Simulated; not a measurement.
System: Ge, space group P4_322, 12 atoms in the cell.

```
Ge
1.0
     6.97948    0.00000    0.00000
     0.00000    6.97948    0.00000
     0.00000    0.00000    6.95166
Ge
12
Cartesian
  4.3870 4.3870 4.3448
  2.5925 2.5925 0.8690
  2.5925 4.3870 2.6069
  4.3870 2.5925 6.0827
  1.0966 4.0629 6.3331
  5.8829 2.9166 2.8573
  2.9166 1.0966 4.5952
  4.0629 5.8829 1.1193
  5.8829 4.0629 0.6186
  1.0966 2.9166 4.0944
  4.0629 1.0966 2.3565
  2.9166 5.8829 5.8323
```

DFT PBE, scalar-relativistic, plane waves, PAW, no spin polarisation, 6×6×6 k mesh, 420 eV cutoff, Gaussian smearing of 0.1 eV.

Predict the main features of the band structure and density of states. The path is Γ–X–M–Γ–Z–R–A–Z|X–R|M–A.

A metal: bands cross the Fermi level along this path. The last band that the electron count would fill rises to 0.25 eV above the Fermi level between Γ and Z, leaving holes there, and the next band dips to 0.10 eV below it between Γ and X, holding electrons: an overlap of 0.35 eV, small enough to call it a semimetal. At Z the nearest levels lie 0.47 eV below and 0.48 eV above the Fermi level. The density of states at the Fermi level isn't well fixed here: it changes fast, and within 0.3 eV it runs from 0.97 to 8.9 per eV and cell.

The structure is an invented one, so it need not be a known or stable phase.

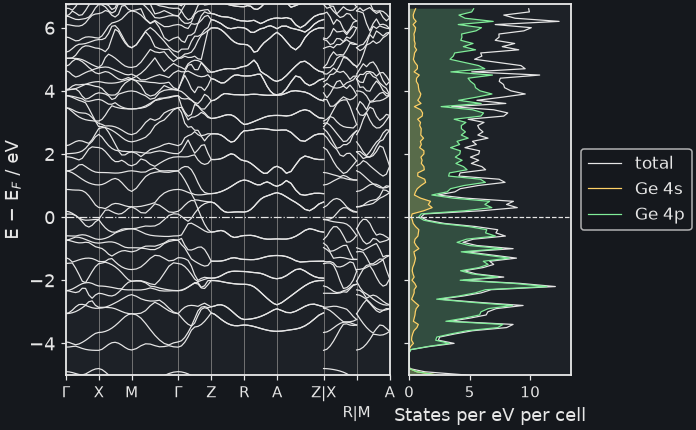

Band structure and density of states. Energies are counted from the Fermi level. The partial curves are projected on Löwdin-orthogonalised atomic shells.

The PBE single point behind this (12 atoms in its input) took 11 min on one thread of Intel Xeon Platinum 8375C (Ice Lake), with a peak memory of 2.2 GiB. Command: `dft run input.yaml --threads 1 --pin off --max-ram 2560MiB --backend cpu --events-out ev --progress --plain --runs-dir out`. The host was shared, so the time is rough. The program was a development build.
